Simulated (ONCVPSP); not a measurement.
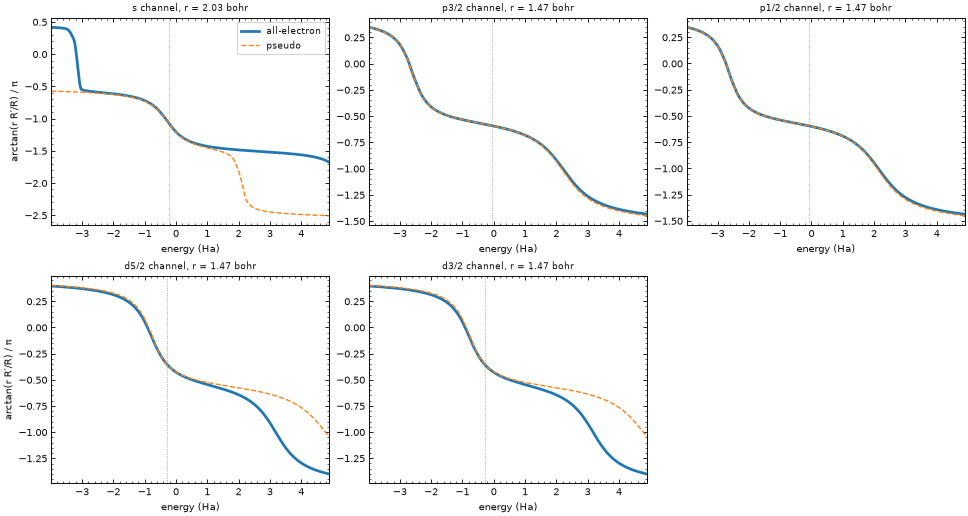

Unwrapped phase arctan(r R′/R) in units of π against energy, all-electron (solid) and pseudo (dashed); the pseudo phase is matched to the all-electron one at the reference energy. Here R(r) is the radial function. A near-vertical step is a level narrower than the spacing of the points behind the curves. The dotted line marks the reference energy of the channel.

```yaml
element: Mn (Z = 25)
generator: ONCVPSP 4.0.1
type: optimised norm-conserving Vanderbilt (ONCV)
functional: LDA (Perdew-Zunger)
relativity: fully relativistic
frozen_core: [Ne] 3s2
valence_charge: 13
reference_configuration: 3p6 3d5 4s1.5 4p0.5
partial_waves: 4s: rc 2.00 bohr, ncon 3, nbas 7, qcut 3.3 1/bohr, 1 projector; 3p+4p: rc 1.45 bohr, ncon 3, nbas 8, qcut 10.5 1/bohr, 2 projectors; 3d: rc 1.45 bohr, ncon 4, nbas 9, qcut 8.8 1/bohr, local
local_potential: the d channel
core_correction: none
```

> How far from the reference energy is each channel transferable, at a tolerance of 0.05 rad?

s: between about -2.6 and 0.7 Ha; p3/2: up to about 2.2 Ha; p1/2: up to about 2.2 Ha; d5/2: between about -0.8 and 0.8 Ha; d3/2: between about -0.7 and 0.8 Ha.

> Does the potential have spurious states?

Going away from the reference energies, the phases part by more than π/2 in: s at about 2.1 Ha (above its reference energy, pseudo phase lower); s at about -3.2 Ha (below its reference energy, pseudo phase lower, at the 3s core level, which only the all-electron atom has); d5/2 at about 3.7 Ha (above its reference energy, pseudo phase higher); d3/2 at about 3.6 Ha (above its reference energy, pseudo phase higher). Such a step is either a state that only one of the two atoms has or an ordinary level shifted in energy. The separate test gives: GHOST(-) flagged for s at -188.8 eV; no localised positive-energy state flagged. The bound ghosts lie below the range of the plot.

The ONCVPSP run behind this took 5 s (wall time) on one thread (processor not recorded).
